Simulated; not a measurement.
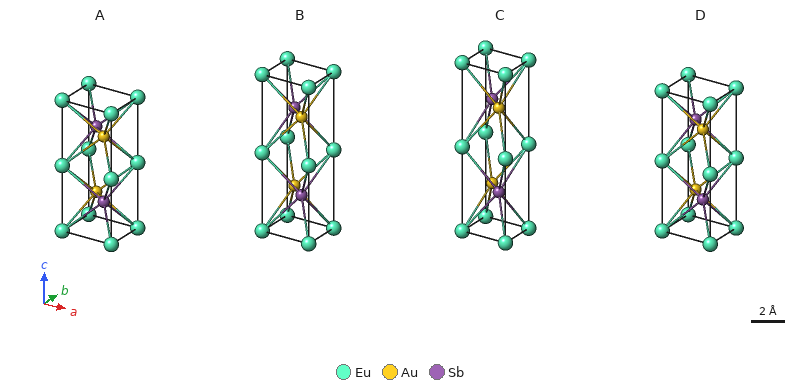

4 geometries from one relaxation of a crystal of EuSbAu (a generated structure, set up in P6_3/mmc) (coarse preliminary run), in shuffled order. The picture is a ball-and-stick view of the cell of the calculation, seen slightly off an axis.

These are results of DFT PBE, scalar-relativistic, plane waves, PAW, not measurements. Settings: plane-wave cutoff 420 eV; k-point mesh 6 × 6 × 2; occupations gaussian; smearing width 0.1 eV; collinear spin; cell and atoms relaxed; force threshold 0.05 eV/Å; at most 80 steps.

Order the frames from highest to lowest energy.

C, B, D, A. They are steps 0, 2, 4, 8, at +599 meV per atom, +149 meV per atom, +22.8 meV per atom relative to the last. The energy falls by 599 meV per atom in 6 accepted moves (8 points after the start). All forces vanish by symmetry, so only the cell relaxes. Pressure: 15.01 GPa at the start and 0.20 GPa at the end. At 2 points the geometry stayed and the basis and grid were re-selected for the new cell (energy shift of 3.7 meV per atom at most each time). The atoms keep their places relative to the cell (all moves are under 0.005 Å). Cell: a = b 4.177 → 4.741 Å (+13.5 %), c 10.711 → 8.322 Å (−22.3 %). Volume +0.1 %. Among the contacts that change: Au–Sb 2.411 → 2.737 Å, Au–Eu 3.604 → 3.438 Å, Eu–Sb 3.604 → 3.438 Å. The space group stays P6_3/mmc (No. 194).

Limits of the set-up: 4f states are treated without a Hubbard U.

The PBE cell relaxation behind this (6 atoms in its input) took 39 s of wall time on 8 threads of Arm Neoverse V1, with a peak memory of 1 GiB. The command was `dft run input.yaml --threads 8 --pin off --max-ram 14336MiB --backend cpu --events-out ev --progress --plain --runs-dir out`. The host was shared, so the time is rough. The program was a development build.
